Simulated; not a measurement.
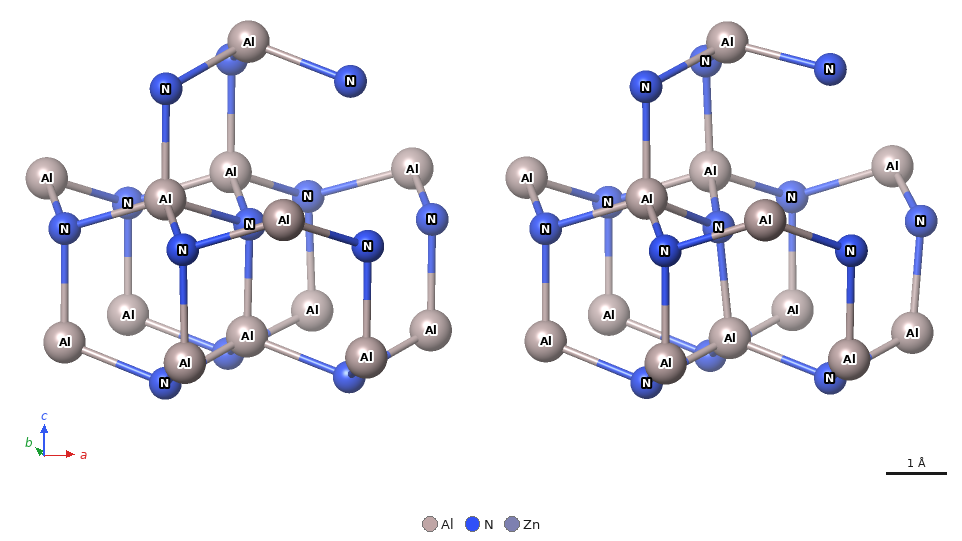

Two geometries of a defect cell of composition Al46N48Zn, drawn at one scale. One is the start of a relaxation, the other its converged end. The picture is a ball-and-stick view of the atoms within 4.2 Å of the atom that moves most (axes of the cell of the calculation (origin shifted)), seen slightly off an axis.

Theory: DFT, PBEsol, PAW, plane waves. Settings: plane-wave cutoff 420 eV; k-point mesh 1 × 1 × 1; mesh shifted by (0.25, 0.25, 0.25); collinear spin; atoms relaxed in a fixed cell; force threshold 0.03 eV/Å; at most 80 steps.

> Which of the two is the end point?

The right one is the relaxed one. An N atom moves most: 0.23 Å along [−3 2 −1]. Largest moves by element: N 0.23 Å, Al 0.09 Å, Zn 0.03 Å. The cell stays as it was. Near-neighbour distances that change, for instance: Al–N 1.968 → 1.865 Å, Al–N 1.793 → 1.888 Å, Al–N 1.927 → 1.860 Å, Al–N 1.932 → 1.880 Å. Bond angles that change, for instance: N–Al–N 107.0° → 114.4°, Al–N–Al 107.2° → 113.8°, Al–N–Al 107.4° → 113.5°. Over 7 geometry steps the energy falls by 2.252 eV per cell of the calculation. Largest force component: 3 eV/Å at the start, 0.0078 eV/Å at the end. The run took 7.4 s on 1 × NVIDIA GB200 with 8 threads of Arm Neoverse-V2, peak memory 2 GiB.
